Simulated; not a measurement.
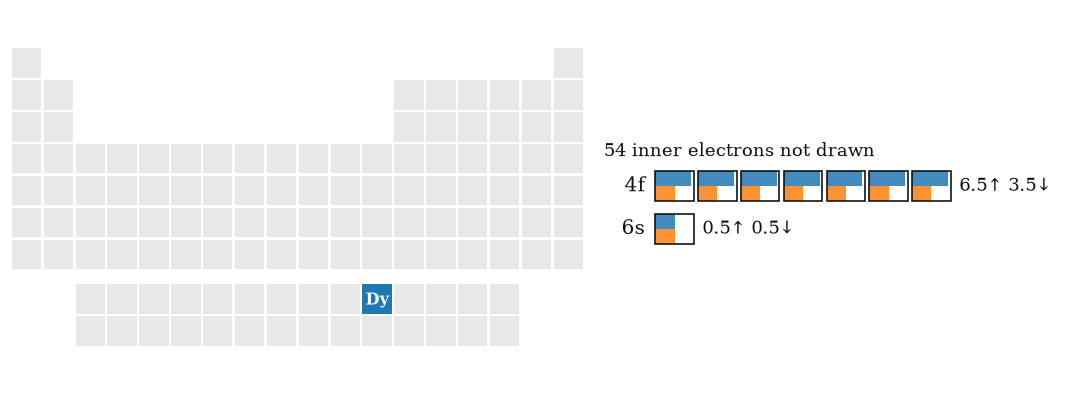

Fig. 1: Left, the place of dysprosium in the periodic table; right, the outer shells as the input fills them: a box for each of the 2l + 1 orbitals, shaded by the share of the shell that is filled, up spin in the upper half and down spin in the lower, with the electron count at the right.

## Run report: Dy⁺, atomic calculation

Dy⁺ (Z = 66, 65 electrons) in the configuration [Xe] 4f10 6s1 (4f: 6.5 up, 3.5 down, 6s: 0.5 up, 0.5 down). Computed at this level: scalar-relativistic Kohn-Sham, PBE, spin-polarised, spherical densities, finite nucleus (the in-house radial solver).

**Input**
```
Z 66
configuration [Xe] 4f6.5 4f3.5 6s0.5 6s0.5
relativity scalar-relativistic
functional pbe,pbe
spin polarised
nucleus finite rms 5.2218 fm
c 137.035999084
```

Energies in input and log are in hartree, lengths in bohr (the nuclear radius in fm).

Hardware: 1 CPU thread, shared host.

**The program's output**
```
1s      1   1.0000       -1971.85737352
2s      1   1.0000        -328.56524688
2p      1   3.0000        -291.58793456
3s      1   1.0000         -73.33383994
3p      1   3.0000         -61.97883446
3d      1   5.0000         -47.36585795
4s      1   1.0000         -14.73114832
4p      1   3.0000         -10.99260416
4d      1   5.0000          -5.89960485
4f      1   6.5000          -0.38635090
5s      1   1.0000          -2.05770752
5p      1   3.0000          -1.18549089
6s      1   0.5000          -0.32712197
1s      2   1.0000       -1971.85735547
2s      2   1.0000        -328.56432999
2p      2   3.0000        -291.58727938
3s      2   1.0000         -73.29087512
3p      2   3.0000         -61.93601163
3d      2   5.0000         -47.33316401
4s      2   1.0000         -14.63580197
4p      2   3.0000         -10.89830153
4d      2   5.0000          -5.80651772
4f      2   3.5000          -0.30576695
5s      2   1.0000          -2.01022924
5p      2   3.0000          -1.15145503
6s      2   0.5000          -0.32267824
Etot -12156.007174209959
Ekin 13112.242058242591
Encl -29731.380874466842
Eh 4726.041007652726
Exc -262.9093656384339
err 1.1231156449883164e-09
it 18
```

**Slater integrals of the outer shells (hartree)**

```csv
integral,value
"F0(6s,6s)",0.2435
"F0(6s,4f)",0.3169
"G3(6s,4f)",0.0120
"F0(6s,5p)",0.3031
"G1(6s,5p)",0.0236
"F0(4f,4f)",1.1002
"F2(4f,4f)",0.5076
"F4(4f,4f)",0.3157
"F6(4f,4f)",0.2263
"F0(4f,5p)",0.7008
"F2(4f,5p)",0.2414
"G2(4f,5p)",0.1332
"G4(4f,5p)",0.1005
"F0(5p,5p)",0.5872
```

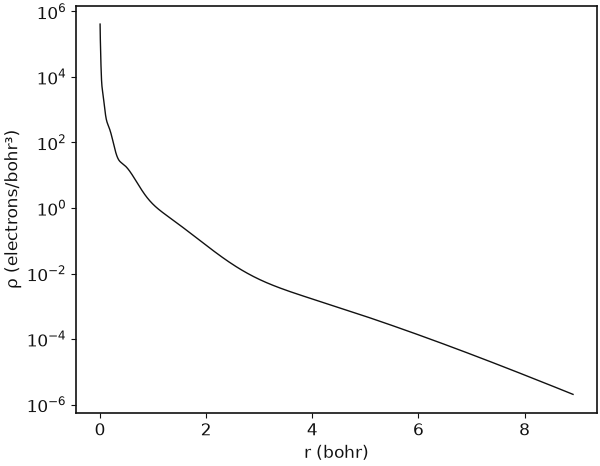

Fig. 2: The electron density ρ(r) on a logarithmic scale. The density falls from 410000 electrons/bohr³ at the inner end (r = 0.00076 bohr) to 0.001 at r = 4.43 bohr, a common measure of the size of an atom or ion. The steps in the slope mark the shells; the radial density has its minima at 0.028, 0.12 and 0.35 bohr.

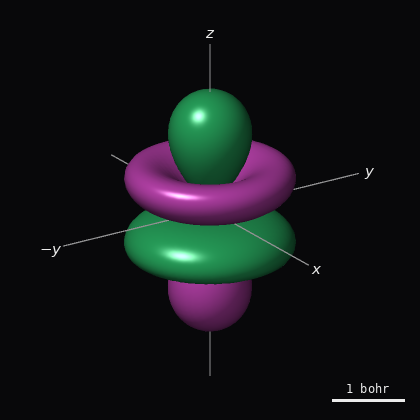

Fig. 3: One occupied orbital of up spin is shown. The surface of constant |ψ| that holds about 85 % of the electron is drawn, green where ψ is positive and pink where it is negative. The radial function comes from the spherical calculation and is multiplied by a real spherical harmonic; the overall sign is chosen so that the largest lobe of P(r) is positive; at the scalar-relativistic level it is the large component. It is 4f(z³) of up spin. It has the nodal plane xy and two cones about z and no radial node. The maximum of P² lies at 0.539 bohr, ⟨r⟩ = 0.862 bohr, 90 % of the charge lies within 1.51 bohr, and the eigenvalue is −10.5 eV, with 6.5 electrons in the shell for this spin.

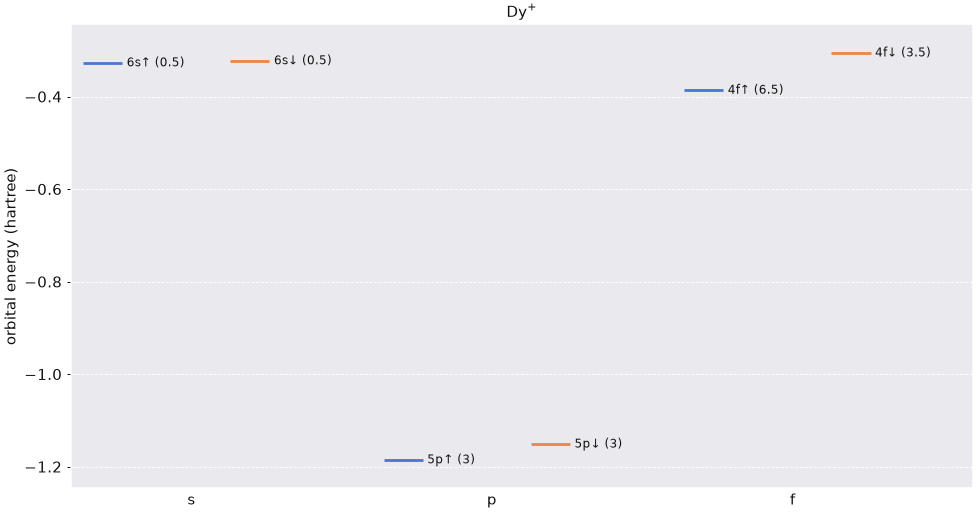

Fig. 4: The outer levels are drawn by angular momentum (occupations in brackets, up spins at the left of each column and down spins at the right). The highest occupied level is 4f down at −0.306 hartree. The highest 4 occupied levels, from the top down, are 4f down (−0.306 hartree), 6s down (−0.323 hartree), 6s up (−0.327 hartree), 4f up (−0.386 hartree). The largest exchange splitting (down less up) among the shells drawn in both spins is that of 4f, 0.0806 hartree.

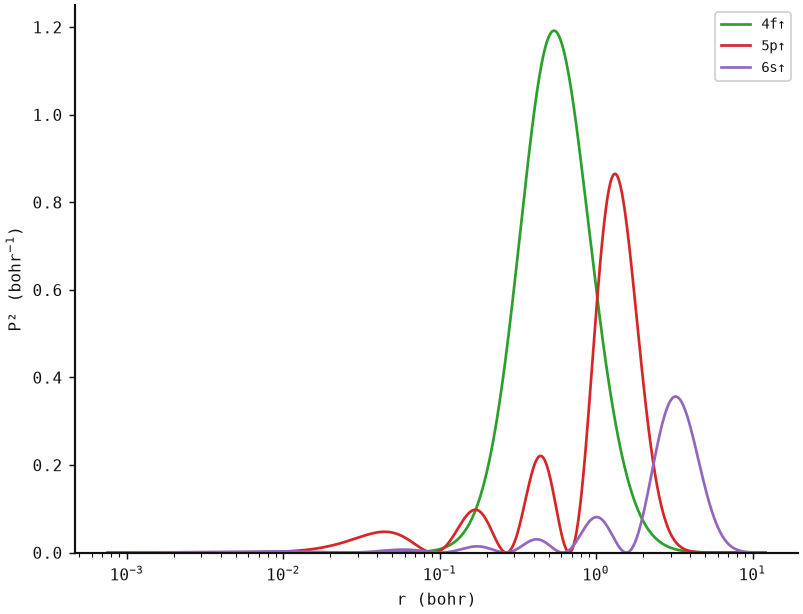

Fig. 5: The radial probability densities P² of 5p up, 4f up and 6s up. 4f up: outer maximum at 0.539 bohr, ⟨r⟩ = 0.862 bohr, 0 nodes, eigenvalue −10.5 eV; 5p up: outer maximum at 1.32 bohr, ⟨r⟩ = 1.54 bohr, 3 nodes, eigenvalue −32.3 eV; 6s up: outer maximum at 3.22 bohr, ⟨r⟩ = 3.70 bohr, 5 nodes, eigenvalue −8.90 eV.

**Key numbers**

```
                       quantity                value
                        outcome            converged
                   total energy  −12156.0072 hartree
                 kinetic energy   13112.2421 hartree
        electron–nucleus energy  −29731.3809 hartree
                 Hartree energy    4726.0410 hartree
    exchange–correlation energy  −262.909366 hartree
radius at density 0.001 e/bohr³            4.43 bohr
                 SCF iterations                   18
```

Cost: the run behind this took 0.32 s on one thread (processor not recorded).
